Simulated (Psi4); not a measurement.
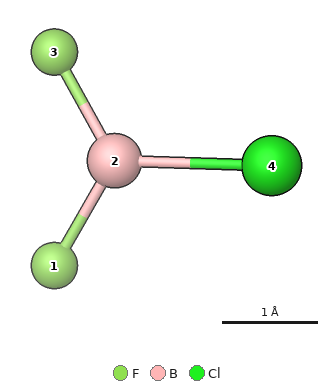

Fig. 1: The structure as given in the input (ball-and-stick view, seen at a tilt; atoms are numbered from 1 in the order of the input). Bond lengths as drawn: B–Cl 1.74 Å and B–F 1.31 Å.

## Run report: BClF2, energy and gradient calculation (part 1 of 2)

- system: BClF2
- method: TPSSh/6-31G*, RKS (Psi4 1.11)

The geometry comes from this level: PBE0-D4/def2-TZVP.

## Input file (calc.py)
```python
import psi4

psi4.set_memory('1600 MB')
psi4.set_num_threads(1)
psi4.core.set_output_file('output.dat', False)

mol = psi4.geometry("""
0 1
F     -0.173700    -1.254300    -0.546300
B     -0.067100    -0.041300    -0.062000
F     -1.011600     0.830100    -0.317700
Cl     1.307900     0.405300     0.905700
symmetry c1
""")

psi4.set_options({
    'basis': '6-31G*',
    'scf_type': 'df',
    'basis_guess': True,
})

result, w = psi4.gradient('tpssh', return_wfn=True)
print('gradient / Eh bohr^-1')
print(result.np.round(6))
print(f'energy = {w.energy():.10f} Eh')
for k, v in sorted(psi4.core.scalar_variables().items()):
    print(f'{k:45s} {v:18.10f}')
```

Hardware: 1 thread of AMD EPYC (Zen 5), 16 GiB of memory available, shared host.

Command:
```bash
python calc.py
```

## What the program printed
```
gradient() will perform analytic gradient computation.

  //>>>>>>>>>>>>>>>>>>>>>>>>>>>>>>>>>>>//
  //       Guess SCF, 3-21g Basis      //
  //<<<<<<<<<<<<<<<<<<<<<<<<<<<<<<<<<<<//

   => Loading Basis Set <=

    Name: 3-21G
    Role: ORBITAL
    Keyword: BASIS

         ---------------------------------------------------------
                           SCF Castup computation
         ---------------------------------------------------------
                                   SCF
                              RKS Reference
                        1 Threads,   1525 MiB Core
         ---------------------------------------------------------

  ==> Geometry <==

    Molecular point group: c1
    Full point group: C1

    Geometry (in Angstrom), charge = 0, multiplicity = 1:

       Center              X                  Y                   Z               Mass
    ------------   -----------------  -----------------  -----------------  -----------------
         F           -0.441377764839    -1.321689954871    -0.719852828738    18.998403162730
         B           -0.334777764839    -0.108689954871    -0.235552828738    11.009305360000
         F           -1.279277764839     0.762710045129    -0.491252828738    18.998403162730
         CL           1.040222235161     0.337910045129     0.732147171262    34.968852682000

  Running in c1 symmetry.

  Rotational constants: A =      0.34803  B =      0.15670  C =      0.10805 [cm^-1]
  Rotational constants: A =  10433.74377  B =   4697.87926  C =   3239.33978 [MHz]
  Nuclear repulsion =  142.136300753478139

  Charge       = 0
  Multiplicity = 1
  Electrons    = 40
  Nalpha       = 20
  Nbeta        = 20

  ==> Algorithm <==

  SCF Algorithm Type is DF.
  DIIS enabled.
  MOM disabled.
  Fractional occupation disabled.
  Guess Type is SAD.
  Energy threshold   = 1.00e-08
  Density threshold  = 1.00e-08
  Integral threshold = 1.00e-12

  ==> Primary Basis <==

  Basis Set: 3-21G
    Blend: 3-21G
    Number of shells: 22
    Number of basis functions: 40
    Number of Cartesian functions: 40
    Spherical Harmonics?: false
    Max angular momentum: 1

  ==> DFT Potential <==

   => LibXC <=

    Version 7.1.2

   => Composite Functional: TPSSH <=

    TPSSh Hyb-GGA Exchange-Correlation Functional

    Deriv               =              1
    GGA                 =           TRUE
    Meta                =           TRUE

    Exchange Hybrid     =           TRUE
    MP2 Hybrid          =          FALSE

   => Exchange Functionals <=

    0.9000   Tao, Perdew, Staroverov & Scuseria

   => Exact (HF) Exchange <=

    0.1000               HF

   => Correlation Functionals <=

    1.0000   Tao, Perdew, Staroverov & Scuseria

   => LibXC Density Thresholds  <==

    XC_HYB_MGGA_XC_TPSSH:  1.00E-15

   => Molecular Quadrature <=

    Radial Scheme          =       TREUTLER
    Pruning Scheme         =           NONE
    Nuclear Scheme         =       TREUTLER

    Blocking Scheme        =         OCTREE
    BS radius alpha        =              1
    Pruning alpha          =              1
    Radial Points          =             75
    Spherical Points       =            302
    Total Points           =          85110
    Total Blocks           =            707
    Max Points             =            256
    Max Functions          =             38
    Weights Tolerance      =       1.00E-15

   => Loading Basis Set <=

    Name: (3-21G AUX)
    Role: JKFIT
    Keyword: DF_BASIS_SCF

  ==> Integral Setup <==

  DFHelper Memory: AOs need 0.007 GiB; user supplied 0.934 GiB.
  SCF_SUBTYPE=INCORE selected. In-core MEM_DF algorithm will be used.
  Using in-core AOs.

  ==> MemDFJK: Density-Fitted J/K Matrices <==

    J tasked:                   Yes
    K tasked:                   Yes
    wK tasked:                   No
    Memory [MiB]:               956
    Algorithm:                 Core
    Schwarz Cutoff:           1E-12
    Mask sparsity (%):       7.5000
    Fitting Condition:        1E-10

   => Auxiliary Basis Set <=

  Basis Set: (3-21G AUX)
    Blend: DEF2-UNIVERSAL-JKFIT
    Number of shells: 113
    Number of basis functions: 430
    Number of Cartesian functions: 430
    Spherical Harmonics?: false
    Max angular momentum: 4

  Cached 100.0% of DFT collocation blocks in 0.183 [GiB].

  Minimum eigenvalue in the overlap matrix is 2.0981930038E-02.
  Reciprocal condition number of the overlap matrix is 6.4903678959E-03.
    Using symmetric orthogonalization.

  ==> Pre-Iterations <==

  SCF Guess: Superposition of Atomic Densities via on-the-fly atomic UHF (no occupation information).

   -------------------------
    Irrep   Nso     Nmo
   -------------------------
     A         40      40
   -------------------------
    Total      40      40
   -------------------------

  ==> Iterations <==

                           Total Energy        Delta E     RMS |[F,P]|

   @DF-RKS iter SAD:  -681.19419447957807   -6.81194e+02   0.00000e+00
   @DF-RKS iter   1:  -681.42107326661142   -2.26879e-01   9.10421e-03 DIIS/ADIIS
   @DF-RKS iter   2:  -681.39098423595044    3.00890e-02   1.20644e-02 DIIS/ADIIS
   @DF-RKS iter   3:  -681.46435575594944   -7.33715e-02   9.60947e-04 DIIS/ADIIS
   @DF-RKS iter   4:  -681.46501822533969   -6.62469e-04   2.74280e-04 DIIS/ADIIS
   @DF-RKS iter   5:  -681.46507842255005   -6.01972e-05   4.33384e-05 DIIS
   @DF-RKS iter   6:  -681.46508016304051   -1.74049e-06   3.13469e-06 DIIS
   @DF-RKS iter   7:  -681.46508016842449   -5.38398e-09   4.80164e-07 DIIS
   @DF-RKS iter   8:  -681.46508016852010   -9.56106e-11   2.50084e-07 DIIS
   @DF-RKS iter   9:  -681.46508016855194   -3.18323e-11   8.46928e-09 DIIS
  Energy and wave function converged.

  ==> Post-Iterations <==

   Electrons on quadrature grid:
      Ntotal   =   39.9999931972 ; deviation = -6.803e-06

    Orbital Energies [Eh]
    ---------------------

    Doubly Occupied:

       1A   -100.690741     2A    -24.545673     3A    -24.545558
       4A     -9.335610     5A     -7.089985     6A     -7.081992
       7A     -7.080078     8A     -6.838251     9A     -1.251443
      10A     -1.220375    11A     -0.860392    12A     -0.565359
      13A     -0.528330    14A     -0.503679    15A     -0.496877
      16A     -0.422057    17A     -0.414624    18A     -0.399417
      19A     -0.348718    20A     -0.334527

    Virtual:

      21A     -0.017925    22A      0.062359    23A      0.219177
      24A      0.222187    25A      0.381175    26A      0.401067
      27A      0.527694    28A      0.548092    29A      0.599901
      30A      0.621402    31A      0.657602    32A      0.791621
      33A      1.748224    34A      1.873589    35A      1.927559
      36A      1.942836    37A      2.025309    38A      2.037873
      39A      3.537050    40A      3.617376

    Final Occupation by Irrep:
              A
    DOCC [    20 ]
    NA   [    20 ]
    NB   [    20 ]

  @DF-RKS Final Energy:  -681.46508016855194

   => Energetics <=

    Nuclear Repulsion Energy =            142.1363007534781389
    One-Electron Energy =               -1225.3410220727623710
    Two-Electron Energy =                 449.7897990818830181
    DFT Exchange-Correlation Energy =     -48.0501579311506148
    Empirical Dispersion Energy =           0.0000000000000000
    VV10 Nonlocal Energy =                  0.0000000000000000
    Total Energy =                       -681.4650801685518218

Computation Completed

  //>>>>>>>>>>>>>>>>>>>>>>>>>>>>>>>>>>>//
  //               TPSSH               //
  //<<<<<<<<<<<<<<<<<<<<<<<<<<<<<<<<<<<//

   => Loading Basis Set <=

    Name: 6-31G*
    Role: ORBITAL
    Keyword: BASIS

         ---------------------------------------------------------
                                   SCF
                              RKS Reference
                        1 Threads,   1525 MiB Core
         ---------------------------------------------------------

  ==> Geometry <==

    Molecular point group: c1
    Full point group: C1

    Geometry (in Angstrom), charge = 0, multiplicity = 1:

       Center              X                  Y                   Z               Mass
    ------------   -----------------  -----------------  -----------------  -----------------
         F           -0.441377764839    -1.321689954871    -0.719852828738    18.998403162730
         B           -0.334777764839    -0.108689954871    -0.235552828738    11.009305360000
         F           -1.279277764839     0.762710045129    -0.491252828738    18.998403162730
         CL           1.040222235161     0.337910045129     0.732147171262    34.968852682000

  Running in c1 symmetry.

  Rotational constants: A =      0.34803  B =      0.15670  C =      0.10805 [cm^-1]
  Rotational constants: A =  10433.74377  B =   4697.87926  C =   3239.33978 [MHz]
  Nuclear repulsion =  142.136300753478110

  Charge       = 0
  Multiplicity = 1
  Electrons    = 40
  Nalpha       = 20
  Nbeta        = 20

  ==> Algorithm <==

  SCF Algorithm Type is DF.
  DIIS enabled.
  MOM disabled.
  Fractional occupation disabled.
  Guess Type is SAD.
  Energy threshold   = 1.00e-08
  Density threshold  = 1.00e-08
  Integral threshold = 1.00e-12

  ==> Primary Basis <==

  Basis Set: 6-31G*
    Blend: 6-31G*
    Number of shells: 26
    Number of basis functions: 64
    Number of Cartesian functions: 64
    Spherical Harmonics?: false
    Max angular momentum: 2

  ==> DFT Potential <==

   => LibXC <=

    Version 7.1.2

   => Composite Functional: TPSSH <=

    TPSSh Hyb-GGA Exchange-Correlation Functional

    Deriv               =              1
    GGA                 =           TRUE
    Meta                =           TRUE

    Exchange Hybrid     =           TRUE
    MP2 Hybrid          =          FALSE

   => Exchange Functionals <=

    0.9000   Tao, Perdew, Staroverov & Scuseria

   => Exact (HF) Exchange <=

    0.1000               HF

   => Correlation Functionals <=

    1.0000   Tao, Perdew, Staroverov & Scuseria

   => LibXC Density Thresholds  <==

    XC_HYB_MGGA_XC_TPSSH:  1.00E-15

   => Molecular Quadrature <=

    Radial Scheme          =       TREUTLER
    Pruning Scheme         =           NONE
    Nuclear Scheme         =       TREUTLER

    Blocking Scheme        =         OCTREE
    BS radius alpha        =              1
    Pruning alpha          =              1
    Radial Points          =             75
    Spherical Points       =            302
    Total Points           =          85076
    Total Blocks           =            708
    Max Points             =            256
    Max Functions          =             63
    Weights Tolerance      =       1.00E-15
```

The Psi4 run behind this (4 atoms in its input) needed 6.6 s of wall time on one thread of AMD EPYC 9R45 (Zen 5). The machine was shared, so the time is rough.
